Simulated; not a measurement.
# Quasiparticle gap of BAs (honeycomb monolayer)

Aim: the quasiparticle gap of BAs (honeycomb monolayer), starting from PBE.

Method: PBE, then G0W0 on it, plane waves, PAW.

## (1) Starting point

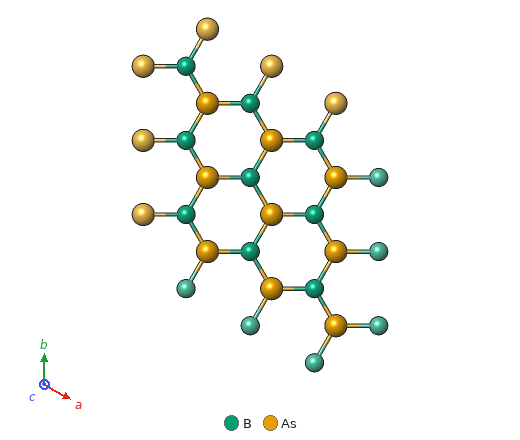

Start, viewed from above; boron teal, arsenic orange. 3×3×1 cells are drawn. Some periodic images of atoms are drawn too.

The cell holds 2 atoms: 1 B and 1 As. Its edges and angles: a = 3.384 Å, b = 3.384 Å, c = 23.200 Å, α = 90.0°, β = 90.0°, γ = 120.0°. Vacuum lies along c.

The structure was relaxed with PBE. The runs that relaxed it are not among those shown. The default PAW set here is soft_2. Its files were made with PBE. The Coulomb interaction is cut off across the vacuum.

## (2) The PBE band structure

The cheap functional maps the bands first; the places of the edges decide which points the dearer methods must see.

This step: DFT, PBE, plane waves, PAW.

Contents of input.yaml:

```yaml
crystal:
  lattice:
    - [3.3844929256, 0.0, 0.0]
    - [-1.6922464628, 2.9310568525, 0.0]
    - [0.0, 0.0, 23.2]
  atoms:
    - { symbol: B, position: [0.3333333333, 0.6666666667, 0.4998895178] }
    - { symbol: As, position: [0.6666666667, 0.3333333333, 0.5001104822] }
  periodic: [true, true, false]
kpoints:
  mp_grid: { grid: [6, 6, 1] }
  band_path:
    path:
      - [0, 0, 0]
      - [0.5, 0, 0]
      - [0.3333333333333, 0.3333333333333, 0]
      - [0, 0, 0]
    npoints: 10
hamiltonian:
  xc: pbe
scf:
  occupations: { method: fermi_dirac, width: 0.02 }
  n_extra_bands: 4
output:
  eigenvalues: true
  write_density: true
  write_potential: true
  elf: true
  volumetric_format: npy
```

On the command line:

```
dft run input.yaml --threads 3 --pin off --max-ram 92160MiB --backend cuda --events-out ev --progress --plain --runs-dir out --devices 1 --max-vram 13GiB  # rebuilt from the run's record
```

Numbers of over 12 decimals in the logs are rounded to 6 here.

The program printed:

```text
scf.n_extra_bands = 4 over 9 filled bands (N_el = 18.0): the run solves 13 bands
GPUs: using 1 of 1 available (devices: 1).
Engine: dft, x86_64-unknown-linux-gnu
Pseudopotentials: kind: paw
Pseudopotential: B, paw, valence charge 3, recommended cutoff 420 eV (normal), B.paw
Pseudopotential: As, paw, valence charge 15, recommended cutoff 420 eV (normal), As.paw
Functional definition: PBE
  parameter kappa = 0.804
  parameter beta = 0.066725
  exchange = pbe_x(kappa = kappa, mu = beta*pi^2/3)
  correlation = pbe_c(beta = beta)
device memory: the entry about to start is reckoned to put 2.3 GiB on a device that reports 48.4 GiB free (of which the cap on the GPU budget leaves the run 13.0 GiB)
GPU FFT provider: cuFFT
GPU libraries: cuBLAS 13.8.2, cuFFT 12.4.0, cuSOLVER 12.3.4
Crystal: 2 atoms, lattice volume = 230.147 Å³
Basis set: ecut = 420 eV, 4517 PW (Γ)
Bands: 13, of which v1, the nominal top of the filled ones, is band 9 counted from 1 (8 counted from 0)
Symmetry: 6 space group operations
Space group: P3m1 (ITA 156), of the structure as read, at distance tolerance 6.1e-5 Å
k-points: 7 of 36 (time reversal used)
Non-local potential: B, projectors of the file, l = 0: 2, l = 1: 2, l = 2: 1
Non-local potential: As, projectors of the file, l = 0: 2, l = 1: 2, l = 2: 3, l = 3: 1
PAW form: soft (Blöchl's): semilocal exchange-correlation on the pseudo side does not see the compensation charge
PAW one-centre angular grid: B, 110 points (default); XC on 64 Gauss nodes
PAW one-centre angular grid: As, 590 points (default); XC on 64 Gauss nodes
Initial density: superposition of atomic densities (neutral atoms: chi_scale 0, normalization atom), corrected by the library's trained network
Initial wavefunctions: pseudopotential atomic-orbital guess
GPU buffer pool allocated for 92160 grid points (all kernels)
GPU transforms: local potential and band sums: pruned to the plane-wave sphere, on 24×24×160
Functional: x = pbe(κ = 0.804, μ = 0.219515), c = pbe(β = 0.066725)
SCF iter   1: F=—  HF=-5011.327697 eV  |F-HF|=—  |Δ(HF+E_count)|=         —  Δρ=7.76e-4  dr2=1.09e-3  ethr=1.77e-3  ⟨swp⟩=9.4  Hψ=719  notcnv=0
preconditioner: auto → none  [insulator: Δε(μ)=0.726 eV  Ē_g=10.943 eV  σ=0.020 eV  W_gap=1.00  n_scr=12 (ndim 8)  ℏωp=6.9 eV  f_vac=0.805  D(μ)=0.00/eV (n_scr^D=0)  ε∞_Penn≈1.4]
SCF iter   2: F=—  HF=-5011.328821 eV  |F-HF|=—  |Δ(HF+E_count)|=   1.12e-3  Δρ=3.20e-4  dr2=1.79e-4  ethr=6.06e-6  ⟨swp⟩=4.6  Hψ=314  notcnv=0
SCF iter   3: F=—  HF=-5011.329522 eV  |F-HF|=—  |Δ(HF+E_count)|=   7.01e-4  Δρ=1.32e-4  dr2=3.89e-5  ethr=9.96e-7  ⟨swp⟩=3.3  Hψ=171  notcnv=0
SCF iter   4: F=—  HF=-5011.329648 eV  |F-HF|=—  |Δ(HF+E_count)|=   1.26e-4  Δρ=1.62e-5  dr2=5.66e-7  ethr=2.16e-7  ⟨swp⟩=3.7  Hψ=209  notcnv=0
SCF iter   5: F=—  HF=-5011.329648 eV  |F-HF|=—  |Δ(HF+E_count)|=   1.30e-7  Δρ=6.31e-6  dr2=1.08e-7  ethr=3.15e-9  ⟨swp⟩=2.9  Hψ=199  notcnv=0
SCF iter   6: F=—  HF=-5011.329648 eV  |F-HF|=—  |Δ(HF+E_count)|=   9.76e-8  Δρ=3.17e-6  dr2=1.26e-7  ethr=5.56e-10  ⟨swp⟩=7.3  Hψ=366  notcnv=0
iter 7 met the thresholds in force, and the SCF goes on: an eigenvalue changes by 10.28 meV, over its tolerance of 10.00 meV (output.eigenvalues, Limitations)
SCF iter   7: F=-5011.329648 eV  HF=-5011.329648 eV  |F-HF|=2.29e-8  |Δ(HF+E_count)|=   5.25e-8  Δρ=1.31e-6  dr2=4.05e-9  ethr=5.56e-10  ⟨swp⟩=3.1  Hψ=309  notcnv=0
SCF iter   8: F=-5011.329648 eV  HF=-5011.329648 eV  |F-HF|=2.18e-9  |Δ(HF+E_count)|=   2.64e-8  Δρ=2.63e-7  dr2=1.13e-10  ethr=2.25e-11  ⟨swp⟩=3.4  Hψ=399  notcnv=0
SCF 1 converged in 8 iterations: F = -5011.329648 eV  dr2 = 1.13e-10
  greatest PAW one-centre occupation: 0.999 electrons in one spin orbital (limit 2), on the As atom at site 1 (counted from 0), in its partial waves of l = 2
device memory: the entry about to start is reckoned to put 1.1 GiB on a device that reports 48.6 GiB free (of which the cap on the GPU budget leaves the run 13.0 GiB)
NSCF: frozen V_eff on 31 k-points, pencils in batches of 32, up to order 60
WARN: The output density's exchange-correlation potential varies sharply where the density is thin. Do not read a vacuum level from v_tot or v_xc, or from such a field of the output density. On a cell that repeats whose density bears no net charge and no dipole along the vacuum's axis use v_es (v_loc + v_h of the components); under efield.dipole_correction with no amplitude use v_es + v_field, which holds any externa [...]
SCF converged after 8 iterations
an eigenvalue changed by more than its tolerance at an iteration that met the thresholds in force, so the SCF went on 1 time: the last check found none over its tolerance
Free energy (F): -5011.329648 eV
Harris-Foulkes:  -5011.329648 eV  (|F-HF|=2.18e-9)
Internal energy: -5011.329648 eV  (E = F + TS)
E sigma→0 (E₀):  -5011.329648 eV
Fermi energy:    -4.531093 eV
--- Per-component energies (eV) ---
  E_band       = -491.629319
  E_kinetic    = 149.298295
  E_local      = -17214.817377  (includes V_loc(G=0)·N_el)
  E_nonlocal   = -657.570604
  E_hartree    = 8559.767900
  E_xc         = -109.689388
  E_vxc        = -115.218052  (∫ρ·V_xc dr)
  E_paw        = -1915.182017  (= ΣΔE_a)
  E_vpaw       = 227.142203  (= ΣTr[D̂ρ^β])
  E_aug_tail   = 0.000004  (compensation charges beyond the density's cutoff)
  E_ewald      = 6176.863540
  E_smearing   = -0.000000  (= −TS)
  E_closure    = 0.000000  (closes the sum)
  Σ components = -5011.329648   (vs F -5011.329648, Δ=0.00e0)
--- Band table (eV; the first three rows and the last of 7) ---
  k-point 0: bands = [... 5 lower, -18.7268, -8.8248, -6.4474, -6.4474, -1.3037 (-1.3038°), -1.1152 (-1.1153°), -0.2589, -0.0926]
  k-point 1: bands = [... 5 lower, -18.3464, -8.4583, -8.3931, -7.1421, -1.2674 (-1.2674°), -0.7775 (-0.7777°), 0.2000, 0.9800]
  k-point 2: bands = [... 5 lower, -17.2868, -11.4522, -8.1194, -7.1683, -2.0915, -1.6149, 0.6112, 1.6443]
  k-point 6: bands = [... 5 lower, -15.8380, -12.8044, -10.8916, -4.9014, -4.1607, 1.5103, 1.6895, 3.5662]
  ° read free of the cell's end (the report's vacuum.weakly_bound_levels)
```

It took 7.4 s on 1 × NVIDIA H100 80GB HBM3 (shared by 6 runs) with 3 threads of AMD EPYC 7R13 (Zen 3), shared host; peak memory 0.97 GiB; 14 s of CPU time.

This step gave:

```
filled bands                    : 9
gap                             : 0.7407 eV
valence top at                  : K
conduction bottom at            : K
least direct gap                : 0.7407 eV
cell height                     : 23.2 Å
thickness between outer atoms   : 0.005126 Å
ionisation potential (top face) : 4.900 eV
electron affinity (top face)    : 4.159 eV
```

The gap is direct, at (0.333, 0.333, 0.000).

The electronic bands at the labelled points (eV, zero at the top of the highest nominally filled band):

| point | band 6 | band 7 | band 8 | band 9 | band 10 | band 11 | band 12 | band 13 |
| --- | --- | --- | --- | --- | --- | --- | --- | --- |
| Γ | -13.83 | -3.92 | -1.55 | -1.55 | 3.60 | 3.79 | 4.64 | 4.81 |
| M | -11.43 | -8.22 | -3.60 | -1.04 | 1.44 | 2.48 | 7.48 | 8.08 |
| K | -10.94 | -7.90 | -5.99 | 0.00 | 0.74 | 6.41 | 6.59 | 8.47 |
| Γ | -13.83 | -3.92 | -1.55 | -1.55 | 3.60 | 3.79 | 4.64 | 4.81 |

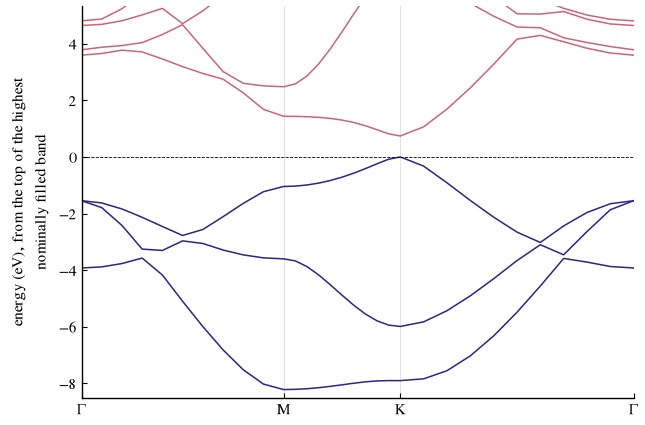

Electronic bands along the path; lines of filled and empty bands in two colours.

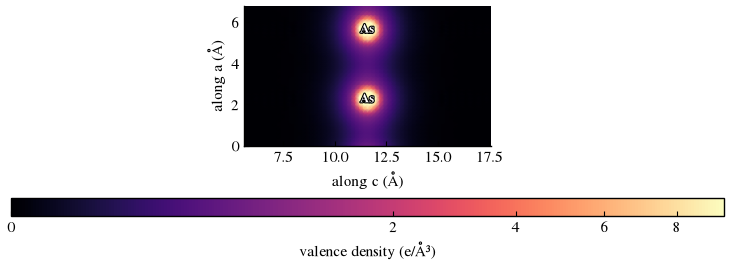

Valence density in the ca plane at fractional y = 0.333, with atoms of As within 0.2 Å of it. It is the smooth field of the valence electrons, not physical close to the nuclei. The colour scale is stretched toward low values. The far vacuum is left out of the map.

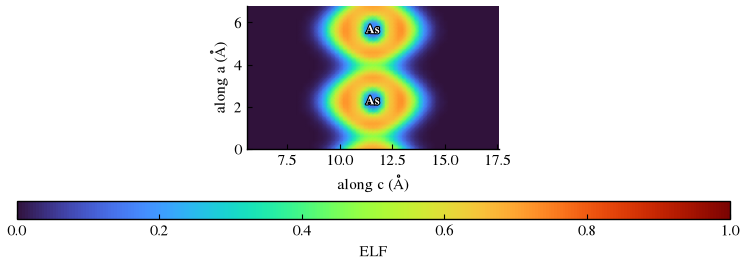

ELF in the ca plane at fractional y = 0.333, with atoms of As within 0.2 Å of it. It is the smooth field of the valence electrons, not physical close to the nuclei. The far vacuum is left out of the map.

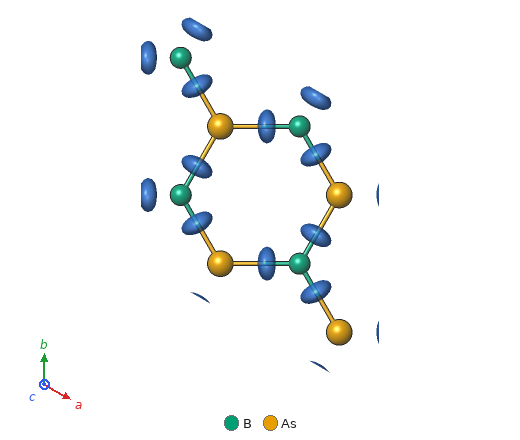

Surface of ELF = 0.82. 2×2×1 cells are drawn.

## (3) One-shot GW

Now the one-shot GW correction: screening in the RPA, then the self-energy of the levels asked for.

This step: G0W0 on PBE, plane waves, PAW.

input.yaml, the sections that differ from step 2:

```yaml
kpoints:
  mp_grid: { grid: [9, 9, 1] }
scf:
  occupations: { method: fixed }
  convergence: { dr2_threshold: 1.0e-10 }
gw:
  n_empty_bands: 602
  ecut_chi: 110.0
  qp_bands: [v2, c2]
  qp_kpoints: band_edges
  screening: { model: contour_deformation }
# crystal, hamiltonian: as in step 2
# output: removed
```

The program printed:

```text
GPUs: using 1 of 1 available (devices: 1).
[...]
GPU FFT provider: cuFFT
GPU libraries: cuBLAS 13.8.2, cuFFT 12.4.0, cuSOLVER 12.3.4
Crystal: 2 atoms, lattice volume = 230.147 Å³
Basis set: ecut = 420 eV, 4517 PW (Γ)
Bands: 13, of which v1, the nominal top of the filled ones, is band 9 counted from 1 (8 counted from 0)
Symmetry: 6 space group operations
[...]
k-points: 12 of 81 (time reversal used)
[...]
GPU buffer pool allocated for 92160 grid points (all kernels)
[...]
SCF iter   1: F=—  HF=-5011.340178 eV  |F-HF|=—  |Δ(HF+E_count)|=         —  Δρ=1.01e-3  dr2=2.32e-3  ethr=1.77e-3  ⟨swp⟩=5.8  Hψ=906  notcnv=0  defer=18
[...]
SCF iter   9: F=-5011.342156 eV  HF=-5011.342156 eV  |F-HF|=1.25e-10  |Δ(HF+E_count)|=   1.59e-9  Δρ=8.75e-8  dr2=1.32e-11  ethr=1.00e-12  ⟨swp⟩=12.1  Hψ=862  notcnv=0
SCF 1 converged in 9 iterations: F = -5011.342156 eV  dr2 = 1.32e-11
[...]
NSCF: frozen V_eff on 12 k-points, pencils in batches of 32, up to order 52
the band table was solved once the SCF had ended and its energy, with any forces and stress, was formed, with the checks that follow a solve (1462 applications of the Hamiltonian). They found nothing against the state; the energy, forces and stress were not computed again (output.eigenvalues in the input reference)
[...]
NSCF: frozen V_eff on 12 k-points
G₀W₀ screening: q 1/12
[... further progress lines ...]
[...]
SCF converged after 9 iterations
Free energy (F): -5011.342156 eV
[...]
Internal energy: -5011.342156 eV  (E = F + TS)
E sigma→0 (E₀):  -5011.342156 eV
Fermi energy:    -4.907758 eV
[...]
--- Band table (eV; the first three rows and the last of 12) ---
  k-point 0: bands = [... 5 lower, -18.7276, -8.8245, -6.4438, -6.4438, -1.3015 (-1.3016°), -1.1142 (-1.1144°), -0.2574, -0.0907]
  k-point 1: bands = [... 5 lower, -18.5575, -8.6316, -7.4928, -6.7968, -1.1062 (-1.1063°), -0.9680 (-0.9681°), -0.0495, 0.4697]
  k-point 2: bands = [... 5 lower, -18.0589, -9.4847, -8.0637, -7.5001, -1.5590, -0.4180 (-0.4182°), 0.2075, 0.6560]
  k-point 11: bands = [... 5 lower, -15.8423, -12.7984, -10.8890, -4.9078, -4.1524, 1.5113, 1.6951, 3.5690]
  ° read free of the cell's end (the report's vacuum.weakly_bound_levels)
--- G₀W₀: contour deformation, 7 samples at zero and on the imaginary axis and 3 off it, 81 q-points, 602 empty bands' worth ---
  eigenvalues of the whole cell's RPA ε∞ on this k-mesh (on a slab, of 1 + 4πα/V) = 1.1102, 5.8963, 5.8963; static W/v taken at q = 0 is 0.412721
  gw.qp_kpoints: band_edges: 8 of 12 stored k-points solved, in 1 pass; an edge of the gap read off the rows below is read off those points alone
    valence top: of the k-points left out ik 7 came nearest to being solved in a further pass, in band 9 (counted from 1, as in the quasiparticle table): it holds the edge there only if its correction is more favourable than any solved in that band by at least 1.597 eV; those differ by 0.097 eV
    conduction bottom: of the k-points left out ik 7 came nearest to being solved in a further pass, in band 10 (counted from 1, as in the quasiparticle table): it holds the edge there only if its correction is more favourable than any solved in that band by at least 1.593 eV; those differ by 0.269 eV
  `?` marks the rows in doubt; gw_qp.tsv's column doubts and the gw_qp event give each row's grounds
    ik  band        ε_KS         Σx   Σc(E_QP)       V_xc       Z   E_QP_lin       E_QP  E_QP is
     0     8     -6.4438   -17.5613     1.7363   -15.3155  0.6363    -7.0195    -6.9534  root
     0     9     -6.4438   -17.5613     1.7363   -15.3155  0.6363    -7.0195    -6.9534  root
     0    10     -1.3015    -4.2525    -3.1441    -7.5375  0.6755    -1.1579    -1.1608  root
     0    11     -1.1142    -7.6877    -4.1687   -12.2338  0.6447    -0.7067    -0.7369  root
     1     8     -7.4928   -17.7719     2.1121   -15.1865  0.6034    -8.0366    -7.9662  root
     1     9     -6.7968   -17.4810     1.8494   -15.1226  0.6302    -7.3729    -7.3059  root
     1    10     -1.1062    -5.2797    -3.5240    -9.0231  0.6586    -0.8785    -0.8868  root
     1    11     -0.9680    -5.5614    -3.5964    -9.4389  0.6627    -0.6719    -0.6868  root
     2     8     -8.0637   -14.2591     2.7299   -11.1328  0.5370    -8.5010    -8.4601  root ?
     2     9     -7.5001   -17.4515     2.1241   -14.8189  0.6168    -8.0790    -8.0086  root
     2    10     -1.5590    -8.7758    -4.5506   -13.7366  0.6294    -1.1104    -1.1489  root
     2    11     -0.4180    -1.4032    -2.3940    -3.7818  0.7061    -0.4333    -0.4334  root
     3     8     -8.1162   -17.4980     2.3803   -14.6047  0.6086    -8.7023    -8.6293  root
     3     9     -7.1684   -13.8511     2.0652   -11.3739  0.5581    -7.6321    -7.5805  root ?
     3    10     -2.0888    -8.6734    -4.3724   -13.4335  0.6371    -1.6690    -1.7011  root
     3    11     -1.6125    -7.1051    -4.5793   -11.8405  0.5844    -1.4767    -1.4565  root ?
     4     8     -8.4557   -17.5379     2.5208   -14.4990  0.6054    -9.0473    -8.9738  root
     4     9     -6.1693   -13.5183     1.2713   -11.7997  0.6063    -6.6651    -6.6166  root
     4    10     -3.1664    -7.4848    -3.5835   -11.2359  0.6227    -2.9942    -2.9988  root
     4    11     -2.3807    -8.6664    -4.2876   -13.3308  0.6404    -1.9745    -2.0040  root
     8     8     -9.1790   -17.4252     2.7973   -14.1341  0.5848    -9.7386    -9.6728  root ?
     8     9     -5.7995   -13.4282     0.9849   -12.0013  0.6164    -6.2854    -6.2415  root
     8    10     -3.5097    -7.6554    -3.3774   -11.1926  0.6290    -3.3459    -3.3499  root
     8    11     -1.4448    -8.6108    -4.6041   -13.5736  0.6114    -1.0521    -1.0861  root
    10     8    -10.2688   -17.2621     3.2852   -13.5135  0.5357   -10.7493   -10.7323  root ?
    10     9     -5.6276   -13.1349     0.7322   -11.9789  0.6188    -6.0917    -6.0515  root
    10    10     -3.4633    -8.1306    -3.3361   -11.6259  0.6214    -3.3000    -3.3041  root
    10    11      0.5702    -8.0295    -5.3867   -13.7981  0.6156     1.0144     0.9522  root
    11     8    -10.8890   -17.0813     3.5656   -13.0831  0.5450   -11.3768   -11.3216  root ?
    11     9     -4.9078   -13.4672     0.3209   -12.7283  0.6369    -5.3637    -5.3258  root
    11    10     -4.1524    -7.9116    -3.0034   -11.0684  0.6292    -3.9956    -3.9990  root
    11    11      1.5113    -3.2744    -3.8068    -7.1550  0.6800     1.5856     1.5851  root
```

It took 55 s on 1 × NVIDIA H100 80GB HBM3 (shared by 6 runs) with 3 threads; peak memory 2.6 GiB.

Numbers from this step:

```
bands summed                                 : 611
plane waves in the screening matrix          : 573
q-points in the mesh                         : 81
G0W0 gap on the mesh                         : 1.327 eV
k of the valence top                         : 0.3333, 0.3333, 0
k of the conduction bottom                   : 0.3333, 0.3333, 0
starting gap on the mesh                     : 0.7554 eV
Z at the valence top                         : 0.6369
Z at the conduction bottom                   : 0.6292
least direct G0W0 gap on the computed points : 1.327 eV
```

The gap on the mesh goes from 0.76 eV to 1.33 eV, a correction of +0.57 eV. Between the two edge states, bare exchange in place of the xc potential would open the gap by 3.90 eV, and correlation takes back 3.32 eV.

[end of part 1 of 2]

[Paths, hosts, dates, memory and timing lines, banners, echoed tables and standing remarks are left out of the program output.]

[Logs are printed without paths, hosts, clocks, repeated set-up lines and the standing remarks that a program may print on its own settings, such as how far it seeks lower states.]

[Runs of the session that timed out or met a known fault of the program may be left out.]

[Cells called generated may have been cut or substituted from an entry of the Crystallography Open Database or the Materials Project.]

[Hosts, paths, dates, database ids (printed as entryN), source tags and the programs' standing remarks are cut or masked in the printed files.]
